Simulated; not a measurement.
# Zn3SnO: one candidate of a structure search, part 2 of 2

The task: take a trial cell of Zn3SnO to zero force and stress.

DFT PBE, scalar-relativistic, plane waves, PAW. The steps go on from the part before.

**4. Relaxation on the finer mesh**

The end of the coarse run is made exact in the group found at a tolerance of 0.06 Å and reduced to its primitive cell.

Contents of input.yaml:

```yaml
crystal:
  lattice:
    - [5.4949478015, 0.0, 0.0]
    - [-2.7474739007, 4.7587643885, 0.0]
    - [0.0, 0.0, 4.1684829927]
  atoms:
    - { symbol: Zn, position: [0.5, 0.0, 0.0] }
    - { symbol: Zn, position: [0.0, 0.5, 0.0] }
    - { symbol: Zn, position: [0.5, 0.5, 0.0] }
    - { symbol: Sn, position: [0.0, 0.0, 0.0] }
    - { symbol: O, position: [0.0, 0.0, 0.5] }
basis:
  ecutwfc: 420
kpoints:
  mp_grid: { grid: [12, 12, 10] }
hamiltonian:
  xc: pbe
scf:
  occupations: { method: gaussian, width: 0.1 }
output:
  forces: true
  stress: true
  eigenvalues: true
  write_density: true
  write_potential: true
  elf: true
  volumetric_format: npy
relax:
  adjacent_minimum: "off"
  f_tol: 0.01
  max_steps: 80
  cell: { stress_tol: 0.05 }
```

Run with:

```console
$ dft run input.yaml --threads 1 --pin off --max-ram 2560MiB --backend cpu --events-out ev --progress --plain --runs-dir out
```

The program printed, shortened:

```text
Warning: RAYON_NUM_THREADS=1 ignored (pool sized by the plan → 1); use --threads N
[...]
Pseudopotentials: kind: paw
Pseudopotential: Zn, paw, valence charge 12, recommended cutoff 420 eV (normal), Zn.paw
Pseudopotential: Sn, paw, valence charge 14, recommended cutoff 420 eV (normal), Sn.paw
Pseudopotential: O, paw, valence charge 6, recommended cutoff 420 eV (normal), O.paw
Functional definition: PBE
[...]
Crystal: 5 atoms, lattice volume = 109.002 Å³
Basis set: ecut = 420 eV, 2119 PW (Γ), exchange–correlation on 80×80×60 points (8 copies of the dense FFT grid, shifted against one another)
Bands: 34, of which v1, the nominal top of the filled ones, is band 28 counted from 1 (27 counted from 0)
Symmetry: 24 space group operations
Space group: P6/mmm (ITA 191), of the structure as read, at distance tolerance 4.8e-5 Å
k-points: 114 of 1440
[...]
--- Stress (GPa, compression-positive) ---
        0.001099       0.000000       0.000000
        0.000000       0.001099       0.000000
        0.000000       0.000000       0.008207
  P = ⅓ Tr σ = 0.0035 GPa (0.035 kbar)
--- Band table (eV; the first three rows and the last of 114) ---
[...]
--- Relaxed structure (3 steps of the walk, 3 accepted, 1 SCFs on fresh bases) ---
  F+E_penalty+E_count = -16546.21680952 eV   max|allowed force component| = 5.533e-29 eV/Å   (the final SCF, on the basis selected at the relaxed cell)
  cell:  # Å, volume = 109.1177 Å³
    - [5.488832239019666, -2.883537985143181e-11, 0.0]
    - [-2.7444161194848604, 4.753468156116468, 0.0]
    - [0.0, 0.0, 4.182198344561878]
  atoms:
    - { symbol: Zn, position: [0.4999999999999999, 0.0, 0.0] }
    - { symbol: Zn, position: [-2.7755575615628914e-17, 0.4999999999999999, 0.0] }
    - { symbol: Zn, position: [0.4999999999999999, 0.4999999999999999, 0.0] }
    - { symbol: Sn, position: [-3.2792062003905224e-36, -4.805957223838973e-36, 0.0] }
    - { symbol: O, position: [9.339536016381175e-38, 1.939245897331073e-36, 0.4999999999999999] }
```

It took 3.1 min on 1 thread of AMD EPYC (Zen 3), shared host; peak memory 0.64 GiB.

Step by step:

```
step  E - E(step 1) (eV/cell)  largest force component (eV/Å)  pressure (GPa)  volume (Å³)
   1                   0.0000                          0.0000            0.11       109.00
   2                  -0.0003                          0.0000            0.02       109.14
   3                  -0.0005                          0.0000            0.00       109.12
   4                  -0.0005                          0.0000            0.00       109.12
```

Step 1 is the start. Step 4 repeats the geometry before it on a plane-wave basis chosen anew for that cell, so its energy need not be comparable with the rows above.

|  | before | after | change |
| --- | --- | --- | --- |
| a (Å) | 5.495 | 5.489 | -0.1 % |
| b (Å) | 5.495 | 5.489 | -0.1 % |
| c (Å) | 4.168 | 4.182 | +0.3 % |
| volume (Å³/atom) | 21.80 | 21.82 | +0.1 % |
| shortest distance (Å) | 2.084 | 2.091 | +0.3 % |
| space group (0.01 Å) | P6/mmm | P6/mmm | same |

The run keeps the 24 symmetry operations of the start, so it could not have lowered the symmetry.

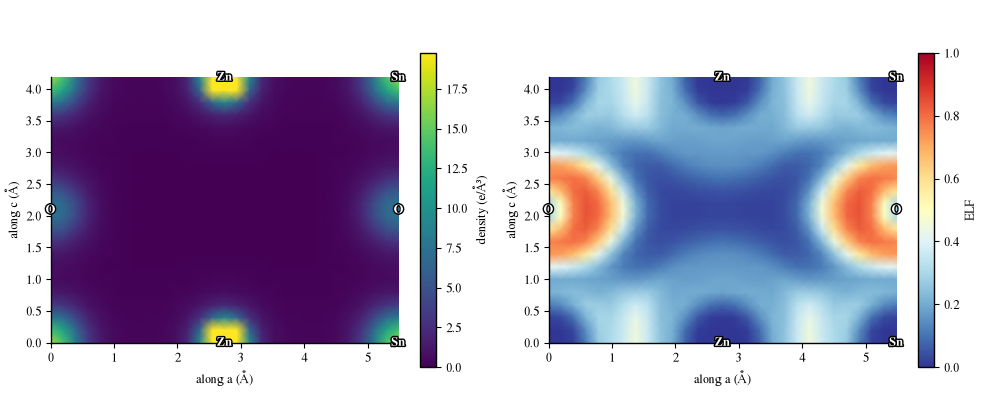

Density (left) and ELF (right) in a lattice plane of the grid's cell (edges 5.49 and 4.18 Å, at 0.000 of the third edge), which holds Zn and Sn and O. Only atoms in the plane are labelled; the density scale stops at 19.77 e/Å³. Both are smooth fields of the valence electrons: close to the nuclei they are not physical.

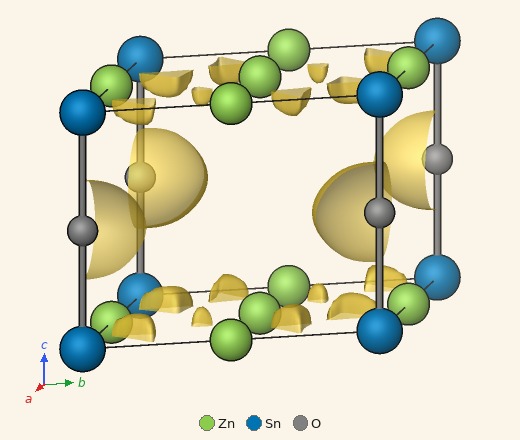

Surface of ELF = 0.46, drawn in one cell.

Maxima of ELF outside the ion cores: 0.84 beside O, off the lines to its neighbours, 0.6 Å from O; 0.52 between the atoms, 1.5 Å from Zn; 0.45 on the Zn–Sn line, 1.4 Å from Zn.

**5. Changing settings: scf.algorithm direct_min**

Contents of input.yaml:

```yaml
crystal:
  lattice:
    - [5.488832239, 0.0, 0.0]
    - [-2.7444161195, 4.7534681561, 0.0]
    - [0.0, 0.0, 4.1821983446]
  atoms:
    - { symbol: Zn, position: [0.5, 0.0, 0.0] }
    - { symbol: Zn, position: [0.0, 0.5, 0.0] }
    - { symbol: Zn, position: [0.5, 0.5, 0.0] }
    - { symbol: Sn, position: [0.0, 0.0, 0.0] }
    - { symbol: O, position: [0.0, 0.0, 0.5] }
basis:
  ecutwfc: 420
kpoints:
  mp_grid: { grid: [12, 12, 10] }
hamiltonian:
  xc: pbe
scf:
  occupations: { method: gaussian, width: 0.1 }
  algorithm: direct_min
output:
  forces: true
  eigenvalues: true
  stress: true
```

Run with:

```console
$ dft run input.yaml --threads 1 --pin off --max-ram 2560MiB --backend cpu --events-out ev --progress --plain --runs-dir out
```

The program printed, shortened:

```text
Warning: RAYON_NUM_THREADS=1 ignored (pool sized by the plan → 1); use --threads N
[...]
Pseudopotentials: kind: paw
Pseudopotential: Zn, paw, valence charge 12, recommended cutoff 420 eV (normal), Zn.paw
Pseudopotential: Sn, paw, valence charge 14, recommended cutoff 420 eV (normal), Sn.paw
Pseudopotential: O, paw, valence charge 6, recommended cutoff 420 eV (normal), O.paw
Functional definition: PBE
[...]
Crystal: 5 atoms, lattice volume = 109.118 Å³
Basis set: ecut = 420 eV, 2119 PW (Γ), exchange–correlation on 80×80×60 points (8 copies of the dense FFT grid, shifted against one another)
Bands: 34, of which v1, the nominal top of the filled ones, is band 28 counted from 1 (27 counted from 0)
Symmetry: 24 space group operations
Space group: P6/mmm (ITA 191), of the structure as read, at distance tolerance 4.8e-5 Å
k-points: 114 of 1440
[...]
SCF converged after 6 iterations
Stability not checked: this state was not tested for a lower state beside it, because a direct minimisation reached the state, and no test of it is asked (direct_minimisation; see scf.lower_state_search)
Free energy (F): -16546.216810 eV
[...]
E sigma→0 (E₀):  -16546.213846 eV
Entropy (-TS):   -0.005927 eV (-1.185 meV/atom)
Fermi energy:    6.605271 eV
[...]
--- Forces (eV/Å), atoms counted from 1 ---
  atom   1  Zn    -0.00000000    -0.00000000     0.00000000
  atom   2  Zn     0.00000000     0.00000000     0.00000000
  atom   3  Zn     0.00000000     0.00000000     0.00000000
  atom   4  Sn     0.00000000    -0.00000000     0.00000000
  atom   5  O     -0.00000000    -0.00000000     0.00000000
[...]
--- Stress (GPa, compression-positive) ---
        0.001157       0.000000      -0.000000
        0.000000       0.001157       0.000000
       -0.000000       0.000000       0.008000
  P = ⅓ Tr σ = 0.0034 GPa (0.034 kbar)
--- Band table (eV; the first three rows and the last of 114) ---
[...]
```

Run time: 3.1 min. Hardware: 1 thread of AMD EPYC (Zen 3), shared host; peak memory 1.1 GiB.

```csv
run,ending,energy change,pressure (GPa),gap (eV),force (eV/Å),cycles,time
step 4,converged,0,0.0,0.00,0.00,-,3.1 min
variant,converged,0.0 meV/atom,0.0,0.00,0.00,6,3.1 min
```

Same state: the changed solver leaves the energy within 0.5 meV/atom.

**6. What came out**

The summary covers parts 1 to 2. Changes of volume or cell count from the first structure of part 1.

```
                                                                       quantity                                                                       value
                                         symmetry at the end (tolerance 0.05 Å)                                                space group P6/mmm (No. 191)
                                                              conventional cell  a = 5.489 Å, b = 5.489 Å, c = 4.182 Å, α = 90.00°, β = 90.00°, γ = 120.00°
                                                                         volume                                                               21.82 Å³/atom
energy over the elements (uncorrected; H, N, O, F and Cl as molecules), grey Sn                                                               +0.01 eV/atom
                                                                gap on the mesh                                                                none (metal)
```

**Reading.** The space group P6/mmm (No. 191) is kept, and the volume per atom grows by 12.8 % from the first guess. The formation energy of this structure is too near zero to say whether it is bound against the elements. No finished test with a distortion of lower symmetry is shown, so the end may be a saddle point.
